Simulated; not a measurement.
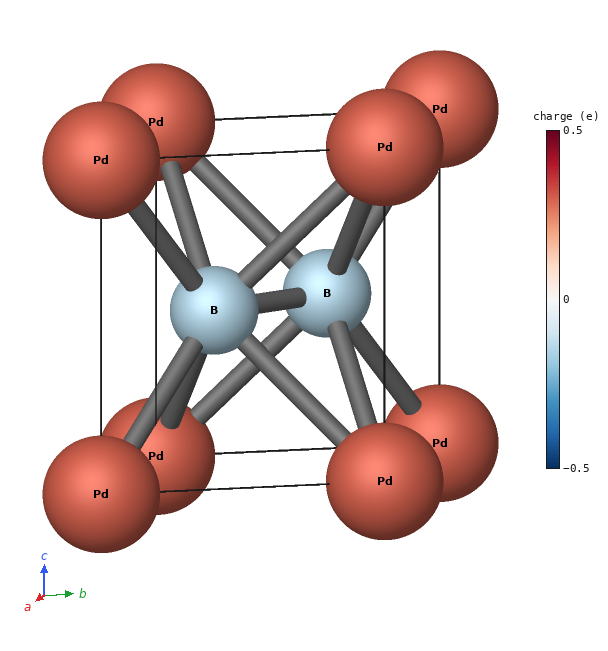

Structure drawing (ball-and-stick), viewed slightly off an axis. The simulation cell is drawn as a box. The atoms of this B₂Pd cell are coloured by their Bader charge.

Setup: DFT, PAW plane waves, PBE, spin-orbit; a kinetic-energy cutoff of 420 eV, a 7×7×5 sampling of the Brillouin zone, Fermi-Dirac smearing of 0.11 eV, no moments seeded, so the run stays non-magnetic, spinor wavefunctions. The pressure of the cell is 29 GPa.

Question: Which way does the charge move?

Answer: Most positive: Pd; most negative: B. Charges: about B -0.1 e; Pd +0.3 e. Little charge moves, as in a metallic or covalent solid.

The structure was taken from a generated cell, made by putting these elements into a known structure type (the compound may or may not exist in this form). The atoms were relaxed in a fixed cell with DFT, PAW plane waves, PBE, spin-orbit.

At this level of theory the cell isn't at rest (compressed, at 29 GPa), so its distances can differ from those at equilibrium, the more so the softer the solid.

Time and hardware: the run behind this (3 atoms in its input) took 13 s (wall time) on 2 threads of Arm Neoverse V1. Launch command: `dft run input.yaml --threads 2 --pin off --max-ram 3584MiB --backend cpu --events-out ev --progress --plain --runs-dir out`. The host was shared, and the program was a development build.
